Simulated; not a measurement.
# TaAl: random occupations of a lattice

This session takes TaAl and sets out to place the elements on a lattice in several ways and compare the relaxed cells.

All numbers below are computed with an electronic-structure code (DFT PBE, scalar-relativistic, plane waves, PAW).

## 1. The structure to begin with

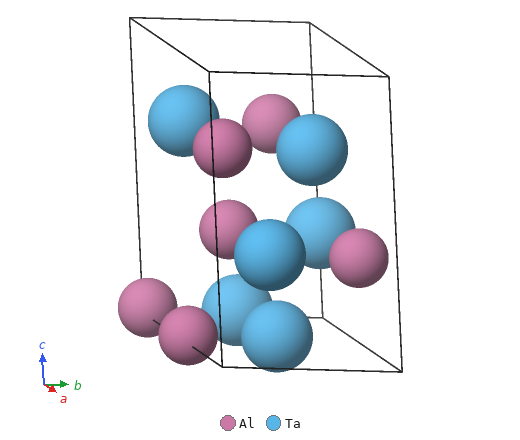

Start, viewed slightly off an axis; aluminium pink, tantalum blue. Each atom of the cell is drawn once.

The sites of an ideal bcc lattice, at a guessed lattice constant, take 6 Ta, 6 Al (sublattices apart by semicolons), with a shake of 0.02 Å. Warren-Cowley parameters of the first shell (negative: unlike neighbours preferred): Al-Ta -0.50. In a cell this small the draw can fall short of the order aimed at.

Coordinates:

```
CELL_PARAMETERS angstrom
-3.26482 -3.26482 3.26482
-3.26482 3.26482 -3.26482
1.63241 -4.89724 -4.89724
ATOMIC_POSITIONS crystal
Al 0.16486 0.66535 0.66620
Al 0.66822 0.16963 0.66653
Al 0.83207 0.83086 0.33620
Al 0.33321 0.32875 0.33312
Al 0.49778 0.00456 0.99899
Al 0.00088 0.99925 0.00209
Ta 0.66811 0.66786 0.66962
Ta 0.16564 0.17612 0.66767
Ta 0.33050 0.83576 0.32882
Ta 0.84000 0.33343 0.33952
Ta 0.49779 0.49909 0.00421
Ta 0.00124 0.49879 0.00185
```

## 2. Relaxation without symmetry, coarse mesh

Cell and atoms move without symmetry, on a coarse mesh with loose thresholds.

Input file input.yaml:

```yaml
crystal:
  lattice:
    - [-3.2648238, -3.2648238, 3.2648238]
    - [-3.2648238, 3.2648238, -3.2648238]
    - [1.6324119, -4.8972357, -4.8972357]
  atoms:
    - { symbol: Al, position: [0.1648596254, 0.6653535062, 0.6661950701] }
    - { symbol: Al, position: [0.6682197793, 0.1696267593, 0.6665312766] }
    - { symbol: Al, position: [0.832072262, 0.8308565404, 0.3361984437] }
    - { symbol: Al, position: [0.3332129991, 0.3287506354, 0.33311521] }
    - { symbol: Al, position: [0.4977751731, 0.0045634594, 0.9989917299] }
    - { symbol: Al, position: [0.0008831033, 0.9992528399, 0.0020903815] }
    - { symbol: Ta, position: [0.6681102422, 0.6678557346, 0.6696241228] }
    - { symbol: Ta, position: [0.1656430373, 0.176117483, 0.6676683424] }
    - { symbol: Ta, position: [0.330500593, 0.8357554402, 0.3288209453] }
    - { symbol: Ta, position: [0.8399984648, 0.3334297323, 0.3395216674] }
    - { symbol: Ta, position: [0.497786861, 0.4990882259, 0.0042098336] }
    - { symbol: Ta, position: [0.0012425363, 0.4987923795, 0.0018548356] }
  symmetry: { detect: false }
basis:
  ecutwfc: 420
kpoints:
  mp_grid: { grid: [3, 3, 2], shift: [0.0, 0.0, 0.5] }
hamiltonian:
  xc: pbe
scf:
  occupations: { method: gaussian, width: 0.1 }
  lower_state_search: "off"
output:
  forces: true
  stress: true
  eigenvalues: true
relax:
  adjacent_minimum: "off"
  f_tol: 0.04
  max_steps: 50
  cell: { stress_tol: 0.3 }
```

Run with:

```console
$ dft run input.yaml --threads 4 --pin off --max-ram 9216MiB --backend cpu --events-out ev --progress --plain --runs-dir out
```

Log (excerpt; [...] marks lines left out):

```text
Warning: RAYON_NUM_THREADS=4 ignored (pool sized by the plan → 4); use --threads N
[...]
Pseudopotentials: kind: paw
Pseudopotential: Al, paw, valence charge 3, recommended cutoff 420 eV (normal), Al.paw
Pseudopotential: Ta, paw, valence charge 13, recommended cutoff 420 eV (normal), Ta.paw
Functional definition: PBE
[...]
Crystal: 12 atoms, lattice volume = 208.800 Å³
Basis set: ecut = 420 eV, 4105 PW (Γ), exchange–correlation on 80×80×96 points (8 copies of the dense FFT grid, shifted against one another)
Bands: 60, of which v1, the nominal top of the filled ones, is band 48 counted from 1 (47 counted from 0)
Symmetry: 1 space group operations
k-points: 9 of 18 (time reversal used)
[...]
relax step   7: F+E_penalty+E_count = -62820.86604763 eV  Δ(F+E_penalty+E_count) = -8.505e-2 eV  max|allowed force component| = 2.167e-1 eV/Å  Δτ_max = 0.0511 Å  P = -0.039 GPa  Ω = 202.527 Å³  energy of the carried Pulay correction = +2.349e-3 eV  (8 SCF iters, accepted)
[...]
relax step   9: F+E_penalty+E_count = -62820.98867327 eV  Δ(F+E_penalty+E_count) = -3.529e-2 eV  max|allowed force component| = 4.096e-1 eV/Å  Δτ_max = 0.1464 Å  P = -0.272 GPa  Ω = 202.928 Å³  energy of the carried Pulay correction = +2.197e-3 eV  (6 SCF iters, dr2 threshold 1.20e-6 eV, accepted)
relax step  10: F+E_penalty+E_count = -62821.03621183 eV  Δ(F+E_penalty+E_count) = -4.754e-2 eV  max|allowed force component| = 2.223e-1 eV/Å  Δτ_max = 0.0699 Å  P = +0.236 GPa  Ω = 202.137 Å³  energy of the carried Pulay correction = +2.498e-3 eV  (6 SCF iters, dr2 threshold 1.20e-6 eV, accepted)
```

## 3. More of the same log: elements placed on the bcc lattice with unlike neighbours

The log, continued:

```text
relax step  11: F+E_penalty+E_count = -62821.02025659 eV  Δ(F+E_penalty+E_count) = +1.596e-2 eV  max|allowed force component| = 3.416e-1 eV/Å  Δτ_max = 0.0688 Å  P = -0.992 GPa  Ω = 203.474 Å³  energy of the carried Pulay correction = +1.990e-3 eV  (6 SCF iters, dr2 threshold 1.20e-6 eV, rejected (line search))
relax step  12: F+E_penalty+E_count = -62821.06183969 eV  Δ(F+E_penalty+E_count) = -2.563e-2 eV  max|allowed force component| = 5.393e-2 eV/Å  Δτ_max = 0.0339 Å  P = +0.040 GPa  Ω = 202.359 Å³  energy of the carried Pulay correction = +2.413e-3 eV  (8 SCF iters, accepted)
relax step  13: F+E_penalty+E_count = -62821.06297679 eV  Δ(F+E_penalty+E_count) = -1.137e-3 eV  max|allowed force component| = 2.475e-2 eV/Å  Δτ_max = 0.0099 Å  P = -0.026 GPa  Ω = 202.471 Å³  energy of the carried Pulay correction = +2.371e-3 eV  (5 SCF iters, dr2 threshold 2.86e-7 eV, accepted)
Basis set: ecut = 420 eV, 3943 PW (Γ), exchange–correlation on 80×80×108 points (8 copies of the dense FFT grid, shifted against one another)
Initial wavefunctions: pseudopotential atomic-orbital guess (no wavefunctions were taken with the density)
iter 1 solved again at ethr=2.16e-7 eV; its pass at ethr=3.10e-3 eV (dr2=2.08e-4 eV) is discarded
SCF iter   1: F=—  HF=-62821.070599 eV  |F-HF|=—  |Δ(HF+E_count)|=         —  Δρ=3.32e-4  dr2=1.07e-5  ethr=2.16e-7  ⟨swp⟩=3.0  Hψ=3566  notcnv=0
preconditioner: auto → Kerker (q_TF=auto, 2.409 Å⁻¹)  [metal: Δε(μ)=0.074 eV  Ē_g=4.920 eV  σ=0.100 eV  W_gap=0.38  n_scr=44 (ndim 8)  ℏωp=18.1 eV  f_vac=0.000  D(μ)=7.34/eV (n_scr^D=58)]
SCF iter   2: F=—  HF=-62821.070824 eV  |F-HF|=—  |Δ(HF+E_count)|=   2.25e-4  Δρ=1.71e-4  dr2=2.80e-6  ethr=1.11e-8  ⟨swp⟩=2.8  Hψ=772  notcnv=0
SCF iter   3: F=—  HF=-62821.070642 eV  |F-HF|=—  |Δ(HF+E_count)|=   1.82e-4  Δρ=4.66e-6  dr2=4.17e-8  ethr=2.92e-9  ⟨swp⟩=2.2  Hψ=829  notcnv=0
SCF iter   4: F=-62821.070642 eV  HF=-62821.070642 eV  |F-HF|=1.61e-9  |Δ(HF+E_count)|=   7.23e-9  Δρ=1.77e-6  dr2=3.18e-9  ethr=4.50e-12  ⟨swp⟩=7.6  Hψ=2148  notcnv=0
SCF 14 converged in 4 iterations: F = -62821.070642 eV  dr2 = 3.18e-9
relax step  14: F+E_penalty+E_count = -62821.07064218 eV  Δ(F+E_penalty+E_count) = -7.665e-3 eV  max|allowed force component| = 2.457e-2 eV/Å  Δτ_max = 0.0000 Å  P = +0.009 GPa  Ω = 202.471 Å³  stress off target by 1.04e-1 GPa  SCF on the basis re-selected at this cell (its energy is not comparable with the rows above)  (4 SCF iters)
basis re-selected at this cell: Δ(F+E_penalty+E_count) = -7.665e-3 eV, ΔP = +0.035 GPa vs the last step (what re-selecting the basis moved, of the pressure what is left beyond the Pulay correction that the steps carried, after the strain that the cell walked since its last selection, with what the two solves' SCF thresholds leave and, on support functions, any second-order correction that the steps lacked; it is no measure of the basis error at this ecutwfc). The dense FFT grid was sized anew with the basis: this SCF ran on 40×40×54 points, the steps before it on 40×40×48, so part of this shift can come from that change (see relax.cell in the input reference). This SCF's stress stands 1.04e-1 GPa from its target on what of the cell is left free (relax.cell.stress_tol is 3.00e-1 GPa) and its largest allowed force component is 2.46e-2 eV/Å (relax.f_tol is 4.00e-2 eV/Å): within both
SCF converged after 4 iterations
Free energy (F): -62821.070642 eV
Harris-Foulkes:  -62821.070642 eV  (|F-HF|=1.61e-9)
Internal energy: -62821.033933 eV  (E = F + TS)
E sigma→0 (E₀):  -62821.052288 eV
Entropy (-TS):   -0.036709 eV (-3.059 meV/atom)
Fermi energy:    13.913940 eV
--- Per-component energies (eV) ---
  E_band       = -853.643576
  E_kinetic    = 2336.958494
  E_local      = -5287.526100  (includes V_loc(G=0)·N_el)
  E_nonlocal   = 150.396612
  E_hartree    = 2024.360226
  E_xc         = -1551.292545
  E_vxc        = -1400.785959  (∫ρ·V_xc dr)
  E_paw        = -53185.274334  (= ΣΔE_a)
  E_vpaw       = -701.407028  (= ΣTr[D̂ρ^β])
  E_aug_tail   = 0.000894  (compensation charges beyond the density's cutoff)
  E_ewald      = -7308.657179
  E_smearing   = -0.036709  (= −TS)
  E_closure    = 0.000000  (closes the sum)
  Σ components = -62821.070642   (vs F -62821.070642, Δ=0.00e0)
--- Forces (eV/Å), atoms counted from 1 ---
  atom   1  Al     0.00228927     0.00653849     0.00029204
  atom   2  Al    -0.00137688     0.01522389     0.00302386
  atom   3  Al    -0.00006213    -0.01588320    -0.00382816
  atom   4  Al     0.00022516    -0.00598251     0.00070300
  atom   5  Al     0.00471217     0.00671629    -0.00856339
  atom   6  Al    -0.00586562    -0.00571897     0.00721615
  atom   7  Ta     0.01530453     0.01909662     0.01567468
  atom   8  Ta    -0.00086670    -0.02174720    -0.00893368
  atom   9  Ta     0.00017079     0.02457427     0.00276668
  atom  10  Ta    -0.01421508    -0.02042411    -0.00727538
  atom  11  Ta    -0.01836881    -0.00892439    -0.00859960
  atom  12  Ta     0.01805445     0.00653168     0.00752525
  max |Σ_I F_I| component: 1.48e-6 eV/Å
--- Stress (GPa, compression-positive) ---
       -0.032072       0.018978       0.000712
        0.018978       0.034176       0.072330
        0.000712       0.072330       0.026271
  P = ⅓ Tr σ = 0.0095 GPa (0.095 kbar)
--- Band table (eV; the first three rows and the last of 9) ---
  k-point 0: bands = ["-53.6472", "-53.6337", "-53.6132", "-53.5639", "-53.5445", "-53.5208", "-20.6335", "-20.4624", "-20.4548", "-20.3969", "-20.3588", "-20.3266", "-20.2937", "-20.2695", "-20.2135", "-20.1211", "-20.0604", "-20.0072", "-19.9656", "-19.9311", "-19.8240", "-19.7495", "-19.7358", "-19.6471", "4.2303", "5.8024", "7.8831", "8.7812", "8.8850", "9.0286", "9.7250", "10.1276", "10.6201", "10.7094", "10.8542", "11.0920", "11.2022", "11.5035", "11.7127", "11.8705", "12.0858", "12.1165", "12.3725", "12.5065", "12.9239", "13.3157", "13.4707", "13.5110", "14.0658", "14.9322", "15.0216", "15.2376", "15.3952", "15.7714", "15.8703", "16.2107", "16.4122", "16.5418", "16.6973", "17.0437"]
  k-point 1: bands = ["-53.6379", "-53.6371", "-53.6128", "-53.5647", "-53.5496", "-53.5212", "-20.6334", "-20.4059", "-20.3618", "-20.3378", "-20.3317", "-20.3126", "-20.2922", "-20.2272", "-20.1921", "-20.1321", "-20.0883", "-20.0153", "-19.9612", "-19.9418", "-19.9051", "-19.8782", "-19.8129", "-19.6499", "5.0924", "6.2535", "7.0957", "8.1265", "8.6014", "9.2946", "9.4321", "9.9326", "10.1056", "10.6712", "10.8339", "11.2609", "11.4280", "11.7332", "11.9294", "12.2071", "12.2840", "12.3828", "12.5782", "12.6995", "12.7942", "13.1301", "13.5910", "13.9759", "14.1626", "14.4386", "14.7402", "15.0967", "15.3172", "15.6464", "15.9177", "15.9984", "16.1203", "16.3316", "16.5803", "16.7330"]
  k-point 2: bands = ["-53.6430", "-53.6293", "-53.6159", "-53.5643", "-53.5495", "-53.5213", "-20.6346", "-20.3901", "-20.3719", "-20.3461", "-20.3318", "-20.3148", "-20.2748", "-20.2279", "-20.2151", "-20.1171", "-20.0818", "-20.0326", "-19.9546", "-19.9384", "-19.9066", "-19.8797", "-19.8124", "-19.6491", "4.9422", "6.6314", "7.1812", "7.9198", "8.3724", "9.2415", "9.4120", "9.6737", "10.4216", "10.6780", "11.0154", "11.4193", "11.6414", "11.7238", "11.8623", "12.1356", "12.2434", "12.5151", "12.5696", "12.6994", "12.9415", "13.1512", "13.2592", "13.5890", "13.7965", "14.4031", "14.7539", "15.0518", "15.4868", "15.5628", "15.9512", "16.1008", "16.2485", "16.4113", "16.7107", "16.9295"]
  k-point 8: bands = ["-53.6390", "-53.6253", "-53.6115", "-53.5816", "-53.5503", "-53.5157", "-20.4945", "-20.4756", "-20.4093", "-20.3919", "-20.3914", "-20.3013", "-20.2842", "-20.2028", "-20.1724", "-20.1658", "-20.0994", "-20.0255", "-19.9749", "-19.9443", "-19.8529", "-19.8210", "-19.7381", "-19.7302", "5.1174", "6.5238", "7.3152", "8.2034", "8.7409", "8.8286", "9.3340", "9.3925", "9.8492", "10.3391", "10.7795", "10.9362", "11.4522", "11.7964", "11.9778", "12.0949", "12.2910", "12.4715", "12.6924", "12.7663", "12.8333", "13.0184", "13.3415", "13.8549", "13.9940", "14.6286", "14.7535", "15.0283", "15.5408", "15.8960", "15.9734", "16.2628", "16.4033", "16.5466", "16.8620", "16.9195"]
--- Relaxed structure (13 steps of the walk, 11 accepted, 1 SCFs on fresh bases) ---
  F+E_penalty+E_count = -62821.07064218 eV   max|allowed force component| = 2.457e-2 eV/Å   (the final SCF, on the basis selected at the relaxed cell)
  cell:  # Å, volume = 202.4708 Å³
    - [-2.8915450580566566, -3.3229168293398312, 3.199986078561722]
    - [-2.933601850060333, 3.2148942409333334, -3.350065458971896]
    - [1.2627102504167438, -5.2843150478606296, -5.282981200305052]
  atoms:
    - { symbol: Al, position: [0.20724490494969228, 0.6960530233805602, 0.7289327057679347] }
    - { symbol: Al, position: [0.6803798972191962, 0.18294621035209932, 0.7247622800911065] }
    - { symbol: Al, position: [0.8196596562460704, 0.818621096988175, 0.2777120346111246] }
    - { symbol: Al, position: [0.2928248287563233, 0.3055479755678995, 0.2735291559246903] }
    - { symbol: Al, position: [0.5040105513583918, 0.007962906522893276, 1.0653768072874057] }
    - { symbol: Al, position: [-0.003925185925712282, 0.993591962932797, -0.06289566437049776] }
    - { symbol: Ta, position: [0.6979040733717417, 0.681500994885413, 0.6150421298046997] }
    - { symbol: Ta, position: [0.18851340224939478, 0.19517516082060213, 0.6067643883545815] }
    - { symbol: Ta, position: [0.31156306843486514, 0.8063440013106065, 0.39567068057598115] }
    - { symbol: Ta, position: [0.8021187861875977, 0.32013297543099506, 0.38748569164071606] }
    - { symbol: Ta, position: [0.49486012283434033, 0.49357032330988676, -0.037045196310270576] }
    - { symbol: Ta, position: [0.0051505711180991065, 0.5079961045980717, 0.03948684552252679] }
```

Wall time 51 s (4 threads of Arm Neoverse V1, shared host); peak memory 0.58 GiB.

Step by step:

| step | energy from step 1 (eV/cell) | largest force component (eV/Å) | pressure (GPa) | volume (Å³) |
| --- | --- | --- | --- | --- |
| 1 | 0.0000 | 1.0894 | -4.19 | 208.80 |
| 2 | -0.5644 | 0.8564 | 3.67 | 198.72 |
| 3 | -1.0263 | 0.9308 | 2.09 | 201.02 |
| 4 | -1.3981 | 0.3321 | 1.04 | 201.37 |
| 5 | -1.5937 | 0.5554 | 0.64 | 201.85 |
| 6x | -1.5409 | 0.6245 | -1.35 | 204.50 |
| 7 | -1.6788 | 0.2167 | -0.04 | 202.53 |
| 8 | -1.7661 | 0.3402 | -0.50 | 203.08 |
| 9 | -1.8014 | 0.4096 | -0.27 | 202.93 |
| 10 | -1.8490 | 0.2223 | 0.24 | 202.14 |
| 11x | -1.8330 | 0.3416 | -0.99 | 203.47 |
| 12 | -1.8746 | 0.0539 | 0.04 | 202.36 |
| 13 | -1.8757 | 0.0247 | -0.03 | 202.47 |
| 14 | -1.8834 | 0.0246 | 0.01 | 202.47 |

Step 1 is the start. Step 14 repeats the geometry before on a plane-wave basis chosen anew for that cell, so the energy can jump there without any move; the table keeps such jumps. 2 steps were tried and not accepted (6, 11; marked x where the table lists them).

| input's cell | before | after | change |
| --- | --- | --- | --- |
| a (Å) | 5.655 | 5.445 | -3.7 % |
| b (Å) | 5.655 | 5.492 | -2.9 % |
| c (Å) | 7.116 | 7.578 | +6.5 % |
| α (°) | 97.61 | 94.13 | -3.49° |
| β (°) | 97.61 | 94.17 | -3.45° |
| γ (°) | 109.47 | 115.60 | +6.13° |
| volume (Å³/atom) | 17.40 | 16.87 | -3.0 % |

Largest move: Ta9, 0.55 Å, apart from the change of the cell.

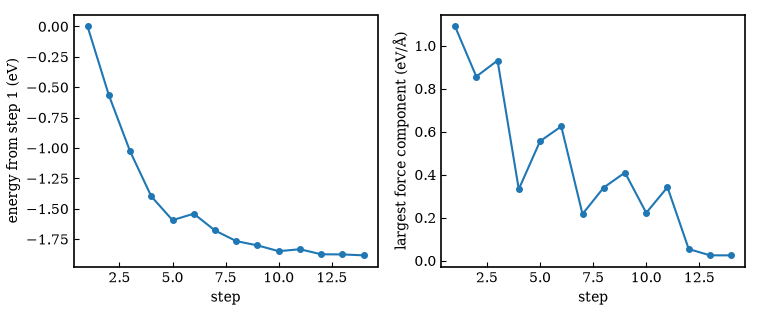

How energy and force went from step to step.

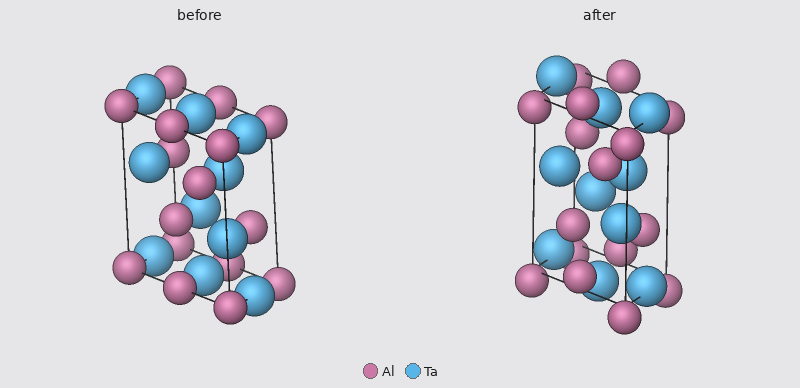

Before and after, at one scale, seen slightly off an axis. One cell is drawn; atoms on the faces stand again on the opposite ones.

[end of part 1 of 3]
